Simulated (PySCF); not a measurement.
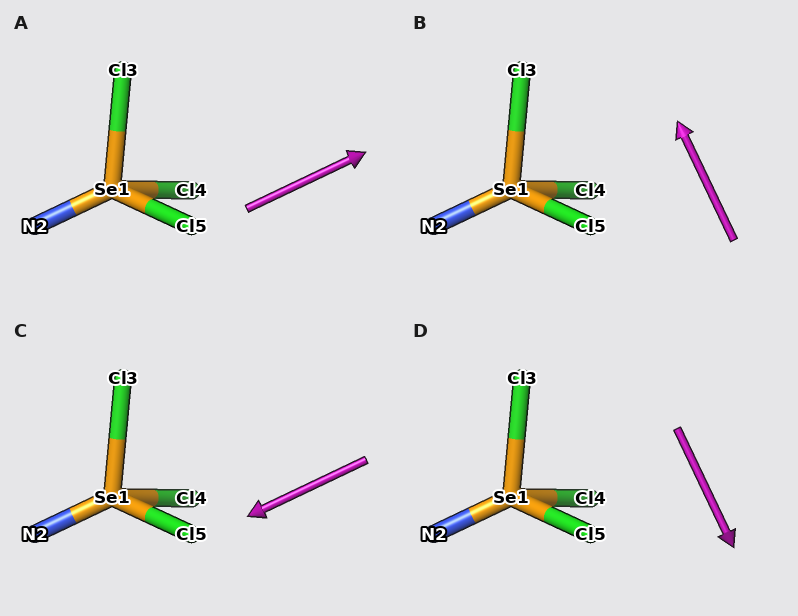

The same molecule four times, each with an arrow. Computed geometry: B3LYP/def2-SVP optimisation. Level of theory: RKS-based B3LYP, Se def2-SVP, N def2-SVP, Cl def2-SVP; non-relativistic; density fitting (PySCF 2.14.0).

Question: Which arrow points along the dipole moment, from the negative to the positive end?

Answer: A. The dipole moment is 1.29 D; it points from the side of N2 to the side of Cl3, Cl4, Cl5 (the outermost atoms at the two ends).

Cost: the PySCF run behind this (5 atoms in its input) needed 75 s of wall time on 2 threads of Intel Xeon Platinum 8488C (Sapphire Rapids). The host was shared with other jobs.
